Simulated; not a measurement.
# InP (6H polytype, cell built by hand): band edges, effective masses and transport

Aim: where do the bands of InP (6H polytype, cell built by hand) have their extrema, how heavy are electrons and holes, and what Seebeck coefficient follows?

Calculated with an electronic-structure code; DFT r2SCAN, scalar-relativistic, plane waves, PAW; PAW set soft_1.

## (1) Starting point

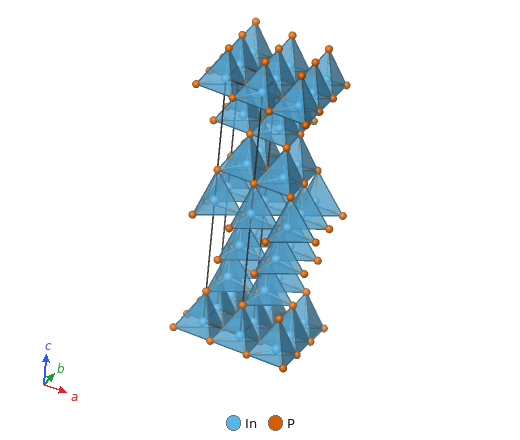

Start, viewed slightly off an axis; indium blue, phosphorus orange. 2×2×1 cells are drawn. Some periodic images of atoms are drawn too.

Coordinates:

```cif
data_structure
_symmetry_space_group_name_H-M 'P 1'
_symmetry_Int_Tables_number 1
_cell_length_a 4.1500
_cell_length_b 4.1500
_cell_length_c 20.3308
_cell_angle_alpha 90.000
_cell_angle_beta 90.000
_cell_angle_gamma 120.000
_cell_volume 303.24
loop_
_atom_site_label
_atom_site_type_symbol
_atom_site_fract_x
_atom_site_fract_y
_atom_site_fract_z
_atom_site_occupancy
In1 In 0.00000 0.00000 0.00000 1
In2 In 0.33333 0.66667 0.16667 1
In3 In 0.66667 0.33333 0.33333 1
In4 In 0.00000 0.00000 0.50000 1
In5 In 0.66667 0.33333 0.66667 1
In6 In 0.33333 0.66667 0.83333 1
P7 P 0.00000 0.00000 0.12500 1
P8 P 0.33333 0.66667 0.29167 1
P9 P 0.66667 0.33333 0.45833 1
P10 P 0.00000 0.00000 0.62500 1
P11 P 0.66667 0.33333 0.79167 1
P12 P 0.33333 0.66667 0.95833 1
```

## (2) A first look on a coarse mesh

A cheap first run: it tells metal from semiconductor and sets the mesh and the occupations of what follows.

input.yaml reads:

```yaml
crystal:
  lattice:
    - [4.15, 0.0, 0.0]
    - [-2.075, 3.594005, 0.0]
    - [0.0, 0.0, 20.330765]
  atoms:
    - { symbol: In, position: [0.0, 0.0, 0.0] }
    - { symbol: In, position: [0.333333, 0.666667, 0.166667] }
    - { symbol: In, position: [0.666667, 0.333333, 0.333333] }
    - { symbol: In, position: [0.0, 0.0, 0.5] }
    - { symbol: In, position: [0.666667, 0.333333, 0.666667] }
    - { symbol: In, position: [0.333333, 0.666667, 0.833333] }
    - { symbol: P, position: [0.0, 0.0, 0.125] }
    - { symbol: P, position: [0.333333, 0.666667, 0.291667] }
    - { symbol: P, position: [0.666667, 0.333333, 0.458333] }
    - { symbol: P, position: [0.0, 0.0, 0.625] }
    - { symbol: P, position: [0.666667, 0.333333, 0.791667] }
    - { symbol: P, position: [0.333333, 0.666667, 0.958333] }
kpoints:
  mp_grid: { grid: [6, 6, 1] }
hamiltonian:
  xc: r2scan
  pseudopotentials: { kind: paw, paw: { folder: soft_1 } }
scf:
  occupations: { method: gaussian, width: 0.1 }
output:
  forces: true
  stress: true
  eigenvalues: true
```

Launch:

```console
dft run input.yaml --threads 4 --pin off --max-ram 10240MiB --backend cpu --events-out ev --progress --plain --runs-dir out
```

Numbers of over 12 decimals in the logs are rounded to 6 here.

What it wrote:

```text
Warning: the atoms were moved onto the symmetric positions of the space group found under crystal.symmetry.tolerance 1.0e-5 (fractional; no operation is sought that the atoms, as they stand in a round, miss by more than twice it, and no atom is moved by as much as it), and the run uses the moved positions. Before a round's move an operation carried an atom to 4.15e-6 Å from where it should land, the largest such dist [...]
Engine: dft, x86_64-unknown-linux-gnu
Pseudopotentials: kind: paw
Pseudopotential: In, paw, valence charge 13, recommended cutoff 500 eV (meta_gga), soft_1/In.paw
Pseudopotential: P, paw, valence charge 5, recommended cutoff 500 eV (meta_gga), soft_1/P.paw
Functional definition: r2SCAN
  parameter k0 = 0.174
  parameter k1 = 0.065
  parameter a1 = 4.9479
  exchange = r2scan_x(k0 = k0, k1 = k1, a1 = a1)
  correlation = r2scan_c
Crystal: 12 atoms, lattice volume = 303.236 Å³
Basis set: ecut = 500 eV, 7629 PW (Γ), exchange–correlation on 128×128×600 points (64 copies of the dense FFT grid, shifted against one another)
Bands: 66, of which v1, the nominal top of the filled ones, is band 54 counted from 1 (53 counted from 0)
Symmetry: 12 space group operations
Space group: P63mc (ITA 186), of the structure as read, at distance tolerance 6.7e-5 Å
k-points: 7 of 36
Non-local potential: In, projectors of the file, l = 0: 2, l = 1: 2, l = 2: 2, l = 3: 1
Non-local potential: P, projectors of the file, l = 0: 2, l = 1: 2, l = 2: 1
PAW form: soft (Blöchl's): semilocal exchange-correlation on the pseudo side does not see the compensation charge
PAW frozen core: In, regenerated for the run's functional (the file was generated under x = pbe(κ = 0.804, μ = 0.219515), c = pbe(β = 0.066725))
PAW frozen core: P, regenerated for the run's functional (the file was generated under x = pbe(κ = 0.804, μ = 0.219515), c = pbe(β = 0.066725))
PAW one-centre angular grid: In, 590 points (default); XC on 160 Gauss nodes
PAW one-centre angular grid: P, 302 points (default); XC on 160 Gauss nodes
Initial density: superposition of atomic densities (chi_scale 0.1, normalization cell, long waves kept (reshape's long-wave potential 0.00 eV rms))
Initial wavefunctions: pseudopotential atomic-orbital guess
Functional: x = r2scan, c = r2scan; τ floored in thin density (d = 2e-4 eV/Å³)
SCF iter   1: F=—  HF=-38231.246202 eV  |F-HF|=—  |Δ(HF+E_count)|=         —  Δρ=3.59e-2  dr2=4.98e0  dr2_τ=1.46e-1  ethr=3.10e-3  ⟨swp⟩=8.6  Hψ=2056  notcnv=0
preconditioner: auto → Resta (q_TF=auto, 2.297 Å⁻¹)  ε∞=3.6  [insulator: Δε(μ)=1.273 eV  Ē_g=13.812 eV  σ=0.100 eV  W_gap=1.00  n_scr=68 (ndim 8)  ℏωp=22.2 eV  f_vac=0.000  D(μ)=0.00/eV (n_scr^D=0)  ε∞_Penn≈3.6]
SCF iter   2: F=—  HF=-38230.646564 eV  |F-HF|=—  |Δ(HF+E_count)|=   6.00e-1  Δρ=2.02e-2  dr2=1.21e0  dr2_τ=7.74e-3  ethr=3.10e-3  ⟨swp⟩=2.1  Hψ=673  notcnv=0  defer=36
SCF iter   3: F=—  HF=-38230.717904 eV  |F-HF|=—  |Δ(HF+E_count)|=   7.13e-2  Δρ=3.97e-3  dr2=5.92e-2  dr2_τ=1.45e-3  ethr=1.12e-3  ⟨swp⟩=2.7  Hψ=598  notcnv=0  defer=15
automatic band count: iteration 3 solves 63 bands in place of 66: the levels show a gap, and the empty bands left out lie too high to hold charge; the band table lists the bands solved (type scf.n_extra_bands for more)
SCF iter   4: F=—  HF=-38230.725860 eV  |F-HF|=—  |Δ(HF+E_count)|=   7.96e-3  Δρ=8.21e-4  dr2=3.31e-3  dr2_τ=7.87e-5  ethr=5.48e-5  ⟨swp⟩=2.1  Hψ=616  notcnv=0  defer=15
SCF iter   5: F=—  HF=-38230.726548 eV  |F-HF|=—  |Δ(HF+E_count)|=   6.87e-4  Δρ=2.90e-4  dr2=2.05e-4  dr2_τ=3.41e-6  ethr=3.06e-6  ⟨swp⟩=2.1  Hψ=794  notcnv=0  defer=15
SCF iter   6: F=—  HF=-38230.726614 eV  |F-HF|=—  |Δ(HF+E_count)|=   6.68e-5  Δρ=4.01e-5  dr2=8.99e-6  dr2_τ=1.65e-7  ethr=1.90e-7  ⟨swp⟩=2.0  Hψ=778  notcnv=0  defer=15
SCF iter   7: F=—  HF=-38230.726708 eV  |F-HF|=—  |Δ(HF+E_count)|=   9.40e-5  Δρ=1.31e-5  dr2=2.33e-6  dr2_τ=3.40e-8  ethr=8.32e-9  ⟨swp⟩=3.1  Hψ=1014  notcnv=0  defer=15
SCF iter   8: F=-38230.726708 eV  HF=-38230.726708 eV  |F-HF|=3.39e-8  |Δ(HF+E_count)|=   2.89e-7  Δρ=3.67e-6  dr2=5.54e-8  dr2_τ=6.69e-10  ethr=9.26e-11  ⟨swp⟩=11.3  Hψ=2342  notcnv=0
SCF 1 converged in 8 iterations: F = -38230.726708 eV  dr2 = 5.54e-8
  greatest PAW one-centre occupation: 0.981 electrons in one spin orbital (limit 2), on the In atom at site 0 (counted from 0), in its partial waves of l = 2
SCF converged after 8 iterations
Free energy (F): -38230.726708 eV
Harris-Foulkes:  -38230.726708 eV  (|F-HF|=3.39e-8)
Internal energy: -38230.726708 eV  (E = F + TS)
E sigma→0 (E₀):  -38230.726708 eV
Fermi energy:    7.400945 eV
--- Per-component energies (eV) ---
  E_band       = -370.071865
  E_kinetic    = 1725.192943
  E_local      = -8013.536375  (includes V_loc(G=0)·N_el)
  E_nonlocal   = 2155.408379
  E_hartree    = 3222.181773
  E_xc         = -1196.670694
  E_vxc        = -957.508089  (∫ρ·V_xc dr)
  E_paw        = -28816.810714  (= ΣΔE_a)
  E_vpaw       = -1780.164796  (= ΣTr[D̂ρ^β])
  E_aug_tail   = -0.000481  (compensation charges beyond the density's cutoff)
  E_vtau       = 56.165139  (kinetic-family band-sum trace: ∫τ·v_τ [+ j·A + Jᵃ·Aᵃ] dr)
  E_ewald      = -7311.739782
  E_core_change = 5.248244  (= ΣΔE_core)
  E_smearing   = -0.000000  (= −TS)
  E_closure    = -0.000000  (closes the sum)
  Σ components = -38230.726708   (vs F -38230.726708, Δ=0.00e0)
--- Forces (eV/Å), atoms counted from 1 ---
  atom   1  In     0.00000000    -0.00000000    -0.02260055
  atom   2  In    -0.00000000     0.00000000     0.00894589
  atom   3  In    -0.00000000     0.00000000     0.00345826
  atom   4  In     0.00000000     0.00000000    -0.02260055
  atom   5  In    -0.00000000    -0.00000000     0.00894589
  atom   6  In    -0.00000000    -0.00000000     0.00345826
  atom   7  P      0.00000000    -0.00000000     0.05213226
  atom   8  P     -0.00000000    -0.00000000    -0.00564186
  atom   9  P     -0.00000000    -0.00000000    -0.03628688
  atom  10  P      0.00000000     0.00000000     0.05213226
  atom  11  P     -0.00000000     0.00000000    -0.00564186
  atom  12  P     -0.00000000     0.00000000    -0.03628688
  max |Σ_I F_I| component: 1.42e-5 eV/Å
--- Stress (GPa, compression-positive) ---
        1.334975       0.000000       0.000000
        0.000000       1.334975       0.000000
        0.000000       0.000000       1.471351
  P = ⅓ Tr σ = 1.3804 GPa (13.804 kbar)
--- Band table (eV; the first three rows and the last of 7) ---
  k-point 0: bands = [... 50 lower, 6.5180, 6.7864, 6.8165, 6.8165, 7.9794, 8.5549, 8.6831, 8.8711, ... 5 higher]
  k-point 1: bands = [... 50 lower, 6.1677, 6.1828, 6.4899, 6.5419, 9.1067, 9.5116, 9.6224, 9.7935, ... 5 higher]
  k-point 2: bands = [... 50 lower, 5.6101, 5.6176, 5.8768, 6.0311, 8.8844, 8.9349, 9.3737, 9.5491, ... 5 higher]
  k-point 6: bands = [... 50 lower, 4.6700, 5.0837, 5.1490, 5.1490, 9.7131, 9.7131, 9.7140, 10.7989, ... 5 higher]
```

The job ended after 23 s (4 threads of Intel Xeon at 2.50GHz (Skylake/Cascade Lake), shared host; peak memory 1.2 GiB; 55 s of CPU time).

The column dr2 measures how far the density is from self-consistency, as an energy; F and HF (Harris–Foulkes) agree once it is small.

A gap read on the k-mesh alone can miss the band edges.

Numbers from this step:

```
free energy                         : -38230.7267 eV
pressure                            : 1.380 GPa
energy per atom                     : -3185.8939 eV
volume per atom                     : 25.27 Å³/atom
VBM k                               : 0, 0, 0
CBM k                               : 0, 0, 0
gap on the ground-state mesh        : 1.163 eV
direct gap on the ground-state mesh : 1.163 eV
```

Force by atom:

```
atom  x (eV/Å)  y (eV/Å)  z (eV/Å)    size
 In1    0.0000    0.0000   -0.0226  0.0226
 In2    0.0000    0.0000    0.0089  0.0089
 In3    0.0000    0.0000    0.0035  0.0035
 In4    0.0000    0.0000   -0.0226  0.0226
 In5    0.0000    0.0000    0.0089  0.0089
 In6    0.0000    0.0000    0.0035  0.0035
  P7    0.0000    0.0000    0.0521  0.0521
  P8    0.0000    0.0000   -0.0056  0.0056
  P9    0.0000    0.0000   -0.0363  0.0363
 P10    0.0000    0.0000    0.0521  0.0521
 P11    0.0000    0.0000   -0.0056  0.0056
 P12    0.0000    0.0000   -0.0363  0.0363
```

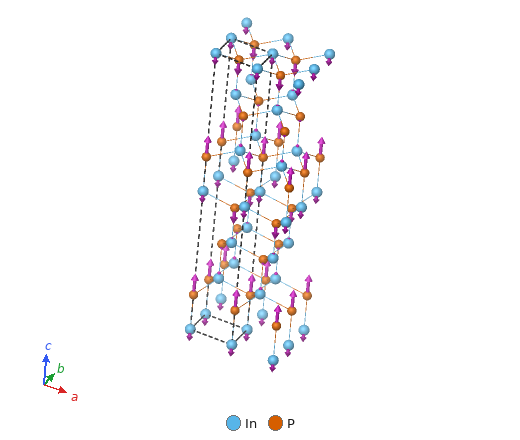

Force as arrows, the longest 0.0521 eV/Å. Bonds to atoms that aren't drawn are left out. 2×2×1 cells are drawn. Some periodic images of atoms are drawn too.

The cell starts compressed (1.4 GPa), and the mesh shows a gap of 1.16 eV.

## (3) Relaxation

Gaps and masses hang on the geometry, which is therefore relaxed at this level first.

input.yaml: that of step 2 with these lines changed.

```diff
@@ -19,3 +19,3 @@
 kpoints:
-  mp_grid: { grid: [6, 6, 1] }
+  mp_grid: { grid: [6, 6, 2] }
 hamiltonian:
@@ -24,3 +24,3 @@
 scf:
-  occupations: { method: gaussian, width: 0.1 }
+  occupations: { method: gaussian, width: 0.02 }
 output:
@@ -29 +29,10 @@
   eigenvalues: true
+  write_density: true
+  write_potential: true
+  elf: true
+  volumetric_format: npy
+relax:
+  adjacent_minimum: "off"
+  f_tol: 0.005
+  max_steps: 80
+  cell: { stress_tol: 0.05 }
```

What it wrote:

```text
[...]
Crystal: 12 atoms, lattice volume = 303.236 Å³
Basis set: ecut = 500 eV, 7629 PW (Γ), exchange–correlation on 128×128×600 points (64 copies of the dense FFT grid, shifted against one another)
Bands: 66, of which v1, the nominal top of the filled ones, is band 54 counted from 1 (53 counted from 0)
Symmetry: 12 space group operations
[...]
k-points: 14 of 72
[...]
SCF iter   1: F=—  HF=-38231.256087 eV  |F-HF|=—  |Δ(HF+E_count)|=         —  Δρ=3.59e-2  dr2=4.96e0  dr2_τ=1.45e-1  ethr=3.10e-3  ⟨swp⟩=8.9  Hψ=4174  notcnv=0
[...]
SCF iter   8: F=-38230.737686 eV  HF=-38230.737685 eV  |F-HF|=3.66e-8  |Δ(HF+E_count)|=   3.07e-7  Δρ=3.74e-6  dr2=5.70e-8  dr2_τ=6.70e-10  ethr=9.26e-11  ⟨swp⟩=19.1  Hψ=7988  notcnv=0
SCF 1 converged in 8 iterations: F = -38230.737686 eV  dr2 = 5.70e-8
[...]
relax step   1: F+E_penalty+E_count = -38230.73768552 eV  Δ(F+E_penalty+E_count) = +0.000e0 eV  max|allowed force component| = 5.415e-2 eV/Å  Δτ_max = 0.0000 Å  P = +1.393 GPa  Ω = 303.236 Å³  (8 SCF iters, dr2 threshold 1.00e-7 eV, accepted)
Crystal: 12 atoms, lattice volume = 311.394 Å³
Basis set: ecut = 500 eV, 7977 PW (Γ), exchange–correlation on 128×128×600 points (64 copies of the dense FFT grid, shifted against one another)
[...]
iter 1 solved again at ethr=3.76e-6 eV; its pass at ethr=3.10e-3 eV (dr2=4.06e-3 eV) is discarded
[...]
SCF iter   8: F=-38230.759697 eV  HF=-38230.759697 eV  |F-HF|=1.78e-7  |Δ(HF+E_count)|=   1.43e-7  Δρ=8.52e-6  dr2=3.74e-7  dr2_τ=4.09e-9  ethr=1.11e-9  ⟨swp⟩=14.2  Hψ=7292  notcnv=0
SCF 2 converged in 8 iterations: F = -38230.759697 eV  dr2 = 3.74e-7
relax step   2: F+E_penalty+E_count = -38230.75969714 eV  Δ(F+E_penalty+E_count) = -2.201e-2 eV  max|allowed force component| = 3.244e-2 eV/Å  Δτ_max = 0.0087 Å  P = -0.474 GPa  Ω = 311.394 Å³  energy of the carried Pulay correction = -4.296e-4 eV  (8 SCF iters, dr2 threshold 1.20e-6 eV, accepted)
Crystal: 12 atoms, lattice volume = 309.303 Å³
Basis set: ecut = 500 eV, 7905 PW (Γ), exchange–correlation on 128×128×600 points (64 copies of the dense FFT grid, shifted against one another)
[...]
SCF iter   6: F=-38230.763341 eV  HF=-38230.763341 eV  |F-HF|=1.09e-7  |Δ(HF+E_count)|=   1.28e-7  Δρ=8.50e-6  dr2=3.08e-7  dr2_τ=2.62e-9  ethr=6.48e-10  ⟨swp⟩=10.7  Hψ=6336  notcnv=0
SCF 3 converged in 6 iterations: F = -38230.763341 eV  dr2 = 3.08e-7
relax step   3: F+E_penalty+E_count = -38230.76334108 eV  Δ(F+E_penalty+E_count) = -3.644e-3 eV  max|allowed force component| = 4.461e-3 eV/Å  Δτ_max = 0.0049 Å  P = -0.021 GPa  Ω = 309.303 Å³  energy of the carried Pulay correction = -3.206e-4 eV  (6 SCF iters, dr2 threshold 7.00e-7 eV, accepted)
[...]
SCF iter   6: F=-38230.763668 eV  HF=-38230.763668 eV  |F-HF|=0.00e0  |Δ(HF+E_count)|=  5.82e-11  Δρ=6.18e-8  dr2=2.19e-11  dr2_τ=4.64e-13  ethr=1.00e-12  ⟨swp⟩=9.0  Hψ=4902  notcnv=0
SCF 4 converged in 6 iterations: F = -38230.763668 eV  dr2 = 2.19e-11
[...]
relax step   4: F+E_penalty+E_count = -38230.76366771 eV  Δ(F+E_penalty+E_count) = -3.266e-4 eV  max|allowed force component| = 4.457e-3 eV/Å  Δτ_max = 0.0000 Å  P = -0.021 GPa  Ω = 309.303 Å³  stress off target by 3.02e-2 GPa  SCF on the basis re-selected at this cell (its energy is not comparable with the rows above)  (6 SCF iters)
basis re-selected at this cell: Δ(F+E_penalty+E_count) = -3.266e-4 eV, ΔP = +0.001 GPa vs the last step (what re-selecting the basis moved, of the pressure what is left beyond the Pulay correction that the steps carried, after the strain that the cell walked since its last selection, with what the two solves' SCF thresholds leave and, on support functions, any second-order correction that the steps lacked; it is no m [...]
SCF converged after 6 iterations
Free energy (F): -38230.763668 eV
[...]
Internal energy: -38230.763668 eV  (E = F + TS)
E sigma→0 (E₀):  -38230.763668 eV
Fermi energy:    7.089324 eV
[...]
--- Forces (eV/Å), atoms counted from 1 ---
  atom   1  In    -0.00000000    -0.00000000     0.00438139
  atom   2  In     0.00000000     0.00000000     0.00115636
  atom   3  In    -0.00000000     0.00000000    -0.00305944
  atom   4  In     0.00000000     0.00000000     0.00438139
  atom   5  In     0.00000000    -0.00000000     0.00115636
  atom   6  In    -0.00000000    -0.00000000    -0.00305944
  atom   7  P     -0.00000000    -0.00000000     0.00011426
  atom   8  P      0.00000000    -0.00000000     0.00187051
  atom   9  P      0.00000000    -0.00000000    -0.00445613
  atom  10  P      0.00000000     0.00000000     0.00011426
  atom  11  P      0.00000000     0.00000000     0.00187051
  atom  12  P      0.00000000     0.00000000    -0.00445613
  max |Σ_I F_I| component: 1.39e-5 eV/Å
--- Stress (GPa, compression-positive) ---
       -0.030198       0.000000      -0.000000
       -0.000000      -0.030198       0.000000
       -0.000000       0.000000      -0.001152
  P = ⅓ Tr σ = -0.0205 GPa (-0.205 kbar)
--- Band table (eV; the first three rows and the last of 14) ---
  k-point 0: bands = [... 50 lower, 6.2775, 6.5353, 6.5669, 6.5669, 7.6115, 8.2620, 8.3896, 8.5670, ... 8 higher]
  k-point 1: bands = [... 50 lower, 6.4807, 6.4807, 6.4807, 6.4807, 8.2371, 8.2371, 8.3117, 8.3117, ... 8 higher]
  k-point 2: bands = [... 50 lower, 5.9402, 5.9519, 6.2487, 6.3000, 8.7688, 9.2214, 9.3374, 9.4779, ... 8 higher]
  k-point 13: bands = [... 50 lower, 4.7001, 4.7001, 4.8627, 4.8627, 9.7698, 9.7698, 9.8198, 9.8198, ... 8 higher]
--- Relaxed structure (3 steps of the walk, 3 accepted, 1 SCFs on fresh bases) ---
  F+E_penalty+E_count = -38230.76366771 eV   max|allowed force component| = 4.457e-3 eV/Å   (the final SCF, on the basis selected at the relaxed cell)
  cell:  # Å, volume = 309.3033 Å³
    - [4.176265, 0.0, 0.0]
    - [-2.088133, 3.616752, 0.0]
    - [0, 0.0, 20.477541]
  atoms:
    - { symbol: In, position: [0, 0, -4.646437190252588e-5] }
    - { symbol: In, position: [0.333333, 0.666667, 0.166772] }
    - { symbol: In, position: [0.666667, 0.333333, 0.333279] }
    - { symbol: In, position: [0, 0, 0.499954] }
    - { symbol: In, position: [0.666667, 0.333333, 0.666772] }
    - { symbol: In, position: [0.333333, 0.666667, 0.833279] }
    - { symbol: P, position: [0, 0, 0.125196] }
    - { symbol: P, position: [0.333333, 0.666667, 0.291651] }
    - { symbol: P, position: [0.666667, 0.333333, 0.458148] }
    - { symbol: P, position: [0, 0, 0.625196] }
    - { symbol: P, position: [0.666667, 0.333333, 0.791651] }
    - { symbol: P, position: [0.333333, 0.666667, 0.958148] }
```

The job ended after 2.5 min (4 threads; peak memory 1.4 GiB).

Relaxation path:

```
step  energy less that of the first step (eV)  largest force component (eV/Å)  pressure (GPa)  volume (Å³)
   1                                   0.0000                          0.0542            1.39       303.24
   2                                  -0.0220                          0.0324           -0.47       311.39
   3                                  -0.0257                          0.0045           -0.02       309.30
  4*                                  -0.0260                          0.0045           -0.02       309.30
```

Relaxation steps marked * repeat the geometry before them on a plane-wave basis chosen anew for their cell, so energy and pressure can jump there.

Forces are held to the 12 operations that the run works with; a distortion that breaks them can't arise in this run.

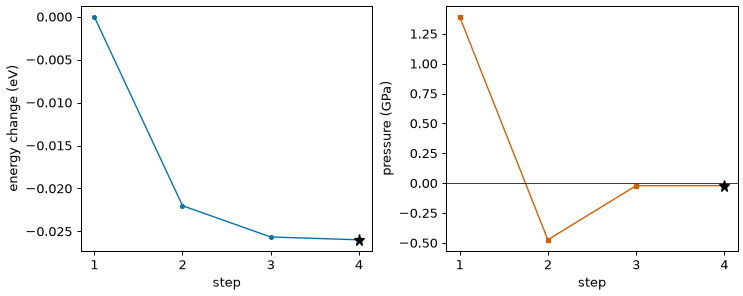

Energy and pressure along the relaxation. Stars mark steps on a basis chosen anew.

```
conventional cell, symmetrised  before   after  change
                         a (Å)   4.150   4.176  +0.6 %
                         b (Å)   4.150   4.176  +0.6 %
                         c (Å)  20.331  20.478  +0.7 %
              volume (Å³/atom)   25.27   25.78  +2.0 %
```

Numbers from this step:

```yaml
free_energy: -38230.7637 eV
pressure: -0.02052 GPa
energy_per_atom: -3185.8970 eV
volume_per_atom: 25.78 Å³/atom
gap_on_the_ground_state_mesh: 1.045 eV
direct_gap_on_the_ground_state_mesh: 1.045 eV
```

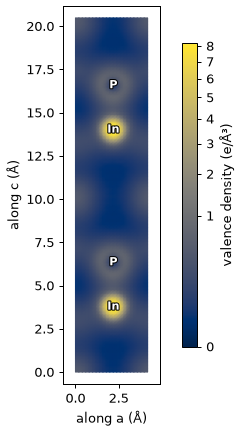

Valence density in the ac plane at fractional y = 0.000, with atoms of In and P within 0.2 Å of it. It is the smooth field of the valence electrons, not physical close to the nuclei. The map starts off the cell's origin, so that atoms lie inside it. The colour scale is stretched toward low values.

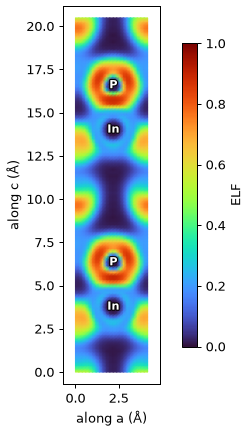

ELF in the ac plane at fractional y = 0.000, with atoms of In and P within 0.2 Å of it. It is the smooth field of the valence electrons, not physical close to the nuclei. The map starts off the cell's origin, so that atoms lie inside it.

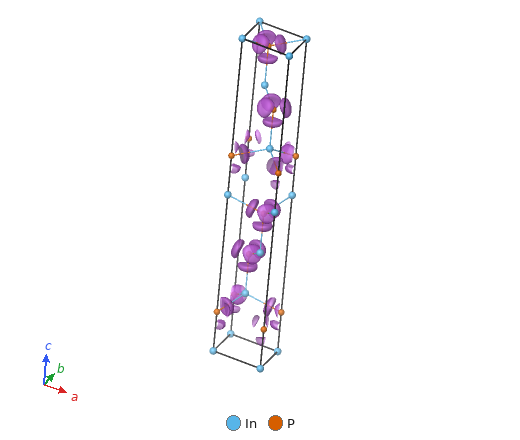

Surface of ELF = 0.82. Bonds to atoms that aren't drawn are left out.

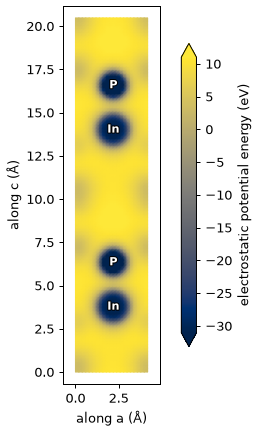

Electrostatic potential energy in the ac plane at fractional y = 0.000, with atoms of In and P within 0.2 Å of it. With pseudopotentials it is smooth inside the atoms' cores, unlike the true potential. The map starts off the cell's origin, so that atoms lie inside it.

(Continued in part 2 of 3.)

[Launcher and loader lines and one remark on files are left out of these logs.]

[Logs are printed without paths, hosts, clocks, repeated set-up lines and the standing remarks that a program may print on its own settings, such as how far it seeks lower states.]

[Hosts, paths, dates, database ids (printed as entryN), source tags and the programs' standing remarks are cut or masked in the printed files.]
